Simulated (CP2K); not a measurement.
# MgH (SMILES [MgH]) at URI-MP2/ccGRB-D (density fitting, core potential, ngrids 4, wfc cutoff 150 Ry)

Aim: the vertical ionisation energy of MgH at URI-MP2/ccGRB-D (density fitting, core potential, ngrids 4, wfc cutoff 150 Ry), from 2 runs. 

The calculation is run with CP2K 2026.2.

1 further run of the same task is left out (it didn't finish). Runs told in other sessions of the task aren't counted.

## Step 1: The structure to begin with

MgH has 2 atoms, charge 0, and is taken as a doublet. As SMILES, `[MgH]`. The coordinates come from a PBE0-D4/def2-TZVP relaxation.

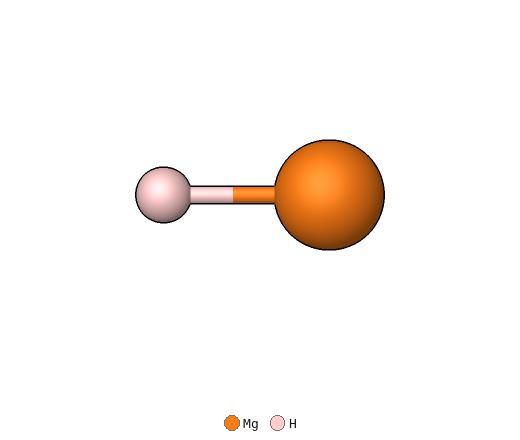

Viewed from a chosen angle; magnesium orange, hydrogen pink.

## Step 2: A single-point energy at URI-MP2/ccGRB-D (density fitting, core potential, ngrids 4, wfc cutoff 150 Ry)

calc.inp

```
&GLOBAL
  PROJECT calc
  RUN_TYPE ENERGY
  PRINT_LEVEL MEDIUM
&END

&FORCE_EVAL
  METHOD Quickstep
  &DFT
    BASIS_SET_FILE_NAME BASIS_ccGRB_UZH
    POTENTIAL_FILE_NAME POTENTIAL_UZH
    AUTO_BASIS RI_AUX MEDIUM
    MULTIPLICITY 2
    UKS T
    ! Quickstep
    &QS
      METHOD GAPW
      EPS_DEFAULT 1.0E-10
    &END
    ! real-space grids
    &MGRID
      CUTOFF 250
      REL_CUTOFF 60
      NGRIDS 4
    &END
    &POISSON
      PERIODIC NONE
      POISSON_SOLVER ANALYTIC
    &END
    ! self-consistent field
    &SCF
      SCF_GUESS ATOMIC
      EPS_SCF 1.0E-06
      MAX_SCF 60
      ADDED_MOS 3
      &DIAGONALIZATION
        ALGORITHM STANDARD
      &END
      &MIXING
        METHOD DIRECT_P_MIXING
        ALPHA 0.4
      &END
    &END
    &XC
      &XC_FUNCTIONAL NONE
      &END
      ! exact exchange
      &HF
        FRACTION 1
        &SCREENING
          EPS_SCHWARZ 1.0E-09
        &END
        &MEMORY
          MAX_MEMORY 1050
        &END
      &END
      ! correlation from orbitals
      &WF_CORRELATION
        &RI_MP2
        &END
        MEMORY 900
        &INTEGRALS
          ERI_METHOD GPW
          &WFC_GPW
            CUTOFF 150
            REL_CUTOFF 35
          &END
        &END
      &END
    &END
    ! extra output
    &PRINT
      &MOMENTS
        PERIODIC F
        REFERENCE COM
        MAX_MOMENT 1
      &END
      &MO ON
        ENERGIES T
        OCCUPATION_NUMBERS T
        NDIGITS 6
        &EACH
          QS_SCF 0
        &END
        ADD_LAST NUMERIC
      &END
      &HIRSHFELD OFF
      &END
    &END
  &END
  &SUBSYS
    &CELL
      ABC 11.3 10.3 10.6
      PERIODIC NONE
    &END
    &COORD
      Mg    -0.742670     0.243830    -0.385720
      H      0.742670    -0.243830     0.385720
    &END
    &TOPOLOGY
      &CENTER_COORDINATES
      &END
    &END
    &KIND Mg
      BASIS_SET ccGRB-D-q10
      POTENTIAL GTH-PBE0-q10
    &END
    &KIND H
      BASIS_SET ccGRB-D-q1
      POTENTIAL GTH-PBE0-q1
    &END
  &END
&END
```

The run is started by

```sh
$ OMP_NUM_THREADS=1 cp2k.psmp -i calc.inp > calc.out 2>&1
```

The program printed:

```text
CP2K| version string:                                       CP2K version 2026.2
[...]
 GLOBAL| Method name                                                        CP2K
[...]
 GLOBAL| Run type                                                         ENERGY
[...]
 DFT| Spin unrestricted (spin-polarized) Kohn-Sham calculation               UKS
 DFT| Multiplicity                                                             2
[...]
 DFT| Charge                                                                   0
[...]
 QS| Method:                                                                GAPW
[...]
 QS| Density cutoff [a.u.]:                                                125.0
[...]
 QS| Relative density cutoff [a.u.]:                                        30.0
[...]
                             - Atoms:                                          2
[...]
                             - Spherical basis functions:                     19
[...]
 Number of electrons:                                                          6
[...]
     1 P_Mix/Diag. 0.40E+00    0.4     0.64801570       -63.4836433800 -6.35E+01
[...]
    17 DIIS/Diag.  0.13E-06    0.3     0.00000038       -63.4725379215 -1.39E-12
  *** SCF run converged in    17 steps ***
[...]
  Overlap energy of the core charge distribution:               0.00000000000000
  Self energy of the core charge distribution:               -148.70051135516204
  Core Hamiltonian energy:                                     44.09572794125433
  Hartree energy:                                              27.29952756686443
  Exchange-correlation energy:                                  0.00000000000000
  Hartree-Fock Exchange energy:                                -8.54618170158393
[...]
  Ideal and single determinant S**2 :                    0.750000       0.760745
[...]
                     Mulliken Population Analysis
 #  Atom  Element  Kind  Atomic population (alpha,beta) Net charge  Spin moment
       1     Mg       1         5.149392     4.356109     0.494499     0.793283
       2     H        2         0.850608     0.643891    -0.494499     0.206717
 # Total charge and spin        6.000000     5.000000     0.000000     1.000000
[...]
  Dipole moment [Debye]
    X= -0.2851937E+01 Y=  0.9363350E+00 Z= -0.1481189E+01  Total=      3.3472654
[...]
 ENERGY| Total FORCE_EVAL ( QS ) energy [hartree]            -63.508086043791138
[...]
```

Run time: 21 s. Hardware: 1 thread of Arm Neoverse V1, shared host; peak memory 0.59 GiB.

## Step 3: The singlet cation

run.inp

```
&GLOBAL
  PROJECT_NAME run
  RUN_TYPE ENERGY
  PRINT_LEVEL MEDIUM
&END
&FORCE_EVAL
  METHOD Quickstep
  &DFT
    BASIS_SET_FILE_NAME BASIS_ccGRB_UZH
    POTENTIAL_FILE_NAME POTENTIAL_UZH
    AUTO_BASIS RI_AUX MEDIUM
    CHARGE 1
    &QS
      METHOD GAPW
      EPS_DEFAULT 1.0E-10
    &END
    &MGRID
      CUTOFF 250
      REL_CUTOFF 60
      NGRIDS 4
    &END
    &POISSON
      PERIODIC NONE
      POISSON_SOLVER ANALYTIC
    &END
    &SCF
      SCF_GUESS ATOMIC
      EPS_SCF 1.0E-06
      MAX_SCF 80
      ADDED_MOS 10
      &DIAGONALIZATION
        ALGORITHM STANDARD
      &END
      &MIXING
        METHOD DIRECT_P_MIXING
        ALPHA 0.4
      &END
    &END
    &XC
      &XC_FUNCTIONAL NONE
      &END
      &HF
        FRACTION 1
        &SCREENING
          EPS_SCHWARZ 1.0E-09
        &END
        &MEMORY
          MAX_MEMORY 1050
        &END
      &END
      &WF_CORRELATION
        &RI_MP2
        &END
        MEMORY 900
        &INTEGRALS
          ERI_METHOD GPW
          &WFC_GPW
            CUTOFF 150
            REL_CUTOFF 35
          &END
        &END
      &END
    &END
    &PRINT
      &MOMENTS
        PERIODIC F
        REFERENCE COM
        MAX_MOMENT 1
      &END
      &MO ON
        ENERGIES T
        OCCUPATION_NUMBERS T
        NDIGITS 6
        &EACH
          QS_SCF 0
        &END
        ADD_LAST NUMERIC
      &END
      &HIRSHFELD OFF
      &END
    &END
  &END
  # atoms, cell and kinds
  &SUBSYS
    &CELL
      ABC 11.3 10.3 10.6
      PERIODIC NONE
    &END
    &COORD
      Mg    -0.742670     0.243830    -0.385720
      H      0.742670    -0.243830     0.385720
    &END
    &TOPOLOGY
      &CENTER_COORDINATES
      &END
    &END
    &KIND Mg
      BASIS_SET ccGRB-D-q10
      POTENTIAL GTH-PBE0-q10
    &END
    &KIND H
      BASIS_SET ccGRB-D-q1
      POTENTIAL GTH-PBE0-q1
    &END
  &END
&END
```

The run is started by

```sh
$ OMP_NUM_THREADS=1 cp2k.psmp run.inp > run.out
```

The program printed:

```text
CP2K| version string:                                       CP2K version 2026.2
[...]
 GLOBAL| Method name                                                        CP2K
[...]
 GLOBAL| Run type                                                         ENERGY
[...]
 DFT| Spin restricted Kohn-Sham (RKS) calculation                            RKS
 DFT| Multiplicity                                                             1
[...]
 DFT| Charge                                                                   1
[...]
 QS| Method:                                                                GAPW
[...]
 QS| Density cutoff [a.u.]:                                                125.0
[...]
 QS| Relative density cutoff [a.u.]:                                        30.0
[...]
                             - Atoms:                                          2
[...]
                             - Spherical basis functions:                     19
[...]
 Number of electrons:                                                         10
[...]
     1 P_Mix/Diag. 0.40E+00    0.4     0.99530265       -61.0446273483 -6.10E+01
[...]
    15 DIIS/Diag.  0.88E-07    0.2     0.00000007       -63.2336919531 -2.37E-12
  *** SCF run converged in    15 steps ***
[...]
  Overlap energy of the core charge distribution:               0.00000000000000
  Self energy of the core charge distribution:               -148.70051135516204
  Core Hamiltonian energy:                                     43.74964490962005
  Hartree energy:                                              27.65706399868293
  Exchange-correlation energy:                                  0.00000000000000
  Hartree-Fock Exchange energy:                                -8.32994708733760
[...]
                     Mulliken Population Analysis
 #  Atom  Element  Kind  Atomic population                           Net charge
       1     Mg       1          8.808442                              1.191558
       2     H        2          1.191558                             -0.191558
 # Total charge                             10.000000                  1.000000
[...]
  Dipole moment [Debye]
    X= -0.3394616E+01 Y=  0.1114515E+01 Z= -0.1763064E+01  Total=      3.9842130
[...]
 ENERGY| Total FORCE_EVAL ( QS ) energy [hartree]            -63.269649490739013
[...]
```

Run time: 18 s. Hardware: 1 thread of Arm Neoverse V1, shared host; peak memory 0.56 GiB.

## Step 4: What came out

At URI-MP2/ccGRB-D (density fitting, core potential, ngrids 4, wfc cutoff 150 Ry):

| quantity | value |
| --- | --- |
| doublet MgH: total energy | -63.50809 Eh |
| doublet MgH: dipole moment (of the density that the program reports) | 3.35 D |
| doublet MgH: HOMO energy (Hartree–Fock orbitals) (highest over α and β) | -6.72 eV |
| doublet MgH: LUMO energy (Hartree–Fock orbitals) (lowest over α and β) | 1.44 eV |
| doublet MgH: correlation energy | -35.5 mEh |
| doublet MgH: ⟨S²⟩ of the reference determinant | 0.761 |
| singlet cation: total energy | -63.26965 Eh |
| singlet cation: HOMO energy (Hartree–Fock orbitals) | -16.60 eV |
| singlet cation: LUMO energy (Hartree–Fock orbitals) | -6.27 eV |
| singlet cation: HOMO–LUMO gap (Hartree–Fock orbitals) | 10.33 eV |
| singlet cation: correlation energy | -36.0 mEh |
| vertical ionisation energy (to the singlet cation) | 6.488 eV |

What this shows: Removing an electron at fixed nuclei costs 6.49 eV (626 kJ/mol).
